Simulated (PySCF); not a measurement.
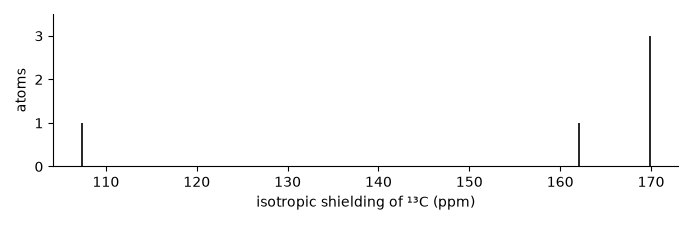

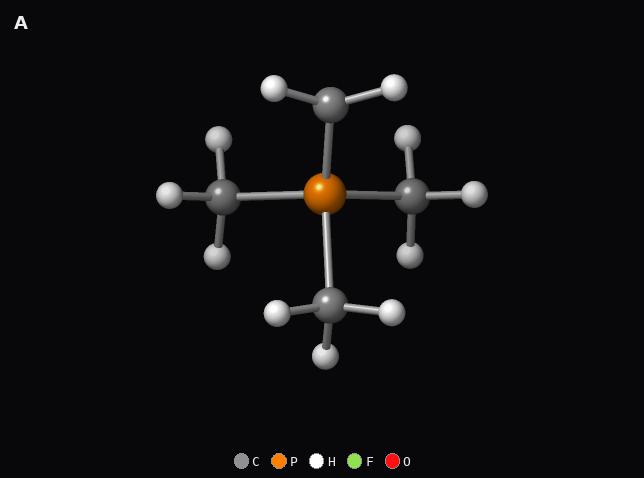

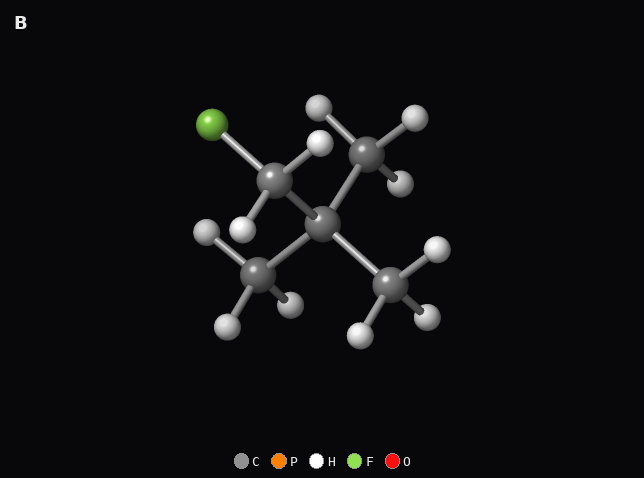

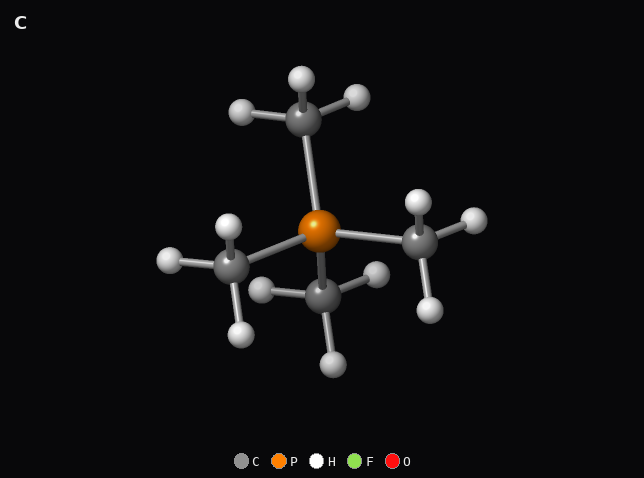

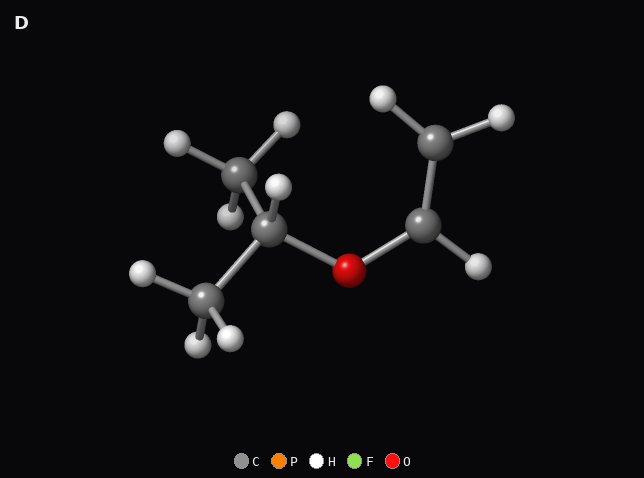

The sticks are computed shieldings of one of the molecules, for one fixed geometry (PBE0-D3(BJ)/def2-SVP) with near-equal lines merged to their mean. Low shielding means a high chemical shift. Method: GIAO PBE0/cc-pVDZ NMR shielding, non-relativistic, gas phase (PySCF 2.14.0).

Question: Match the spectrum to a structure.

Answer: B, `CC(C)(C)CF`. Its 5 C atoms give lines at 107.3, 162.1, 169.8 (3 atoms) ppm.

Timing: 4 timed runs behind this (PBE0/cc-pVDZ NMR shielding; inputs of 16 to 17 atoms) needed 10 to 12 s of wall time each, on one thread of Arm Neoverse V1 or Arm Neoverse V2 (where recorded). Some hosts were shared with other jobs, which can slow a run.
